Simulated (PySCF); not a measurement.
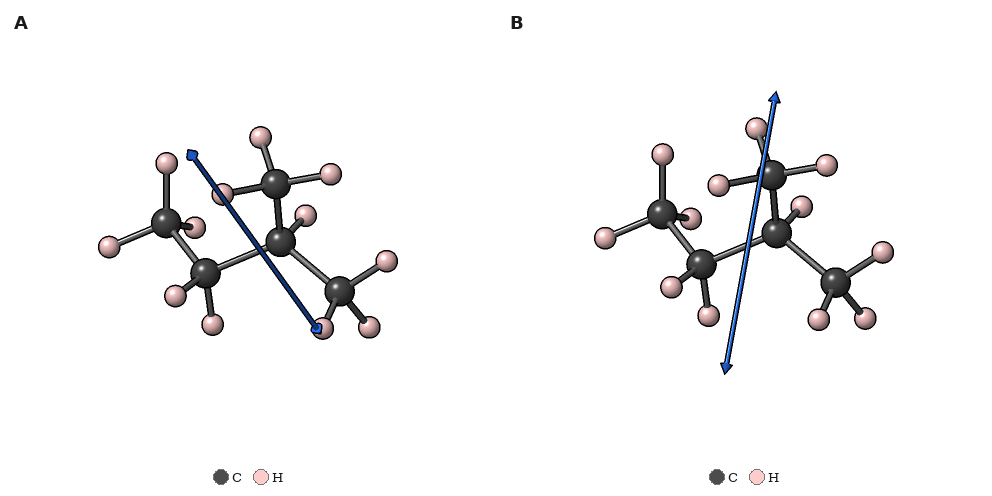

The double arrows show the directions of two transition dipoles from the ground state (lengths mean nothing). Geometry: a distorted geometry made from a computed GFN2-xTB structure, not a minimum. Properties computed with TDDFT B3LYP/def2-SVPD, vertical, gas phase, core orbitals frozen in the response (PySCF 2.14.0).

One belongs to singlet state 1 and one to singlet state 3. Which is which?

A: state 3, 8.10 eV (153 nm), oscillator strength 0.035, mainly HOMO−2 → LUMO (weight 0.91).
B: state 1, 7.65 eV (162 nm), oscillator strength 0.021, mainly HOMO → LUMO (weight 0.97).

The TDDFT B3LYP/def2-SVPD run behind this (17 atoms in its input) took 25 s of wall time on one thread (processor not recorded).
